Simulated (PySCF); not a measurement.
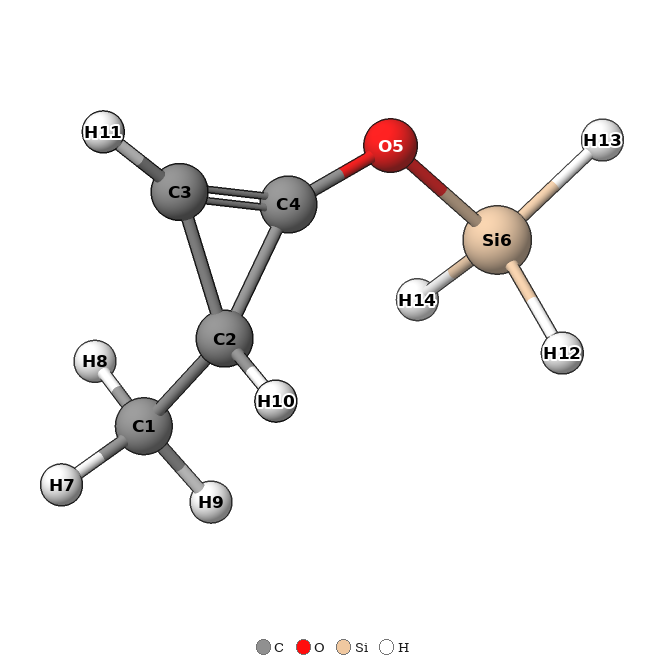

Computed geometry: PBE0-D3(BJ)/def2-SVP optimisation. No frequency run is at hand to confirm it as a minimum. Properties computed with delta-SCF UKS B3LYP, pcX-2 on the ionised atom, pcseg-1 elsewhere, spin-free X2C (PySCF 2.14.0).

Give the core-electron binding energies (to vacuum; p and d levels without spin–orbit splitting) of C1 1s, C2 1s, C3 1s, C4 1s, O5 1s, Si6 1s, Si6 2p.

```json
{"atom": "C1", "level": "1s", "binding energy (eV)": "290.5"}
{"atom": "C2", "level": "1s", "binding energy (eV)": "290.9"}
{"atom": "C3", "level": "1s", "binding energy (eV)": "290.1"}
{"atom": "C4", "level": "1s", "binding energy (eV)": "292.2"}
{"atom": "O5", "level": "1s", "binding energy (eV)": "538.6"}
{"atom": "Si6", "level": "1s", "binding energy (eV)": "1846.5"}
{"atom": "Si6", "level": "2p", "binding energy (eV)": "108.1"}
```

Cost: the PySCF run behind this (14 atoms in its input) took 72 s of wall time on one thread of Arm Neoverse V1, with a peak memory of 0.67 GiB. The host was shared with other jobs, which can slow a run.
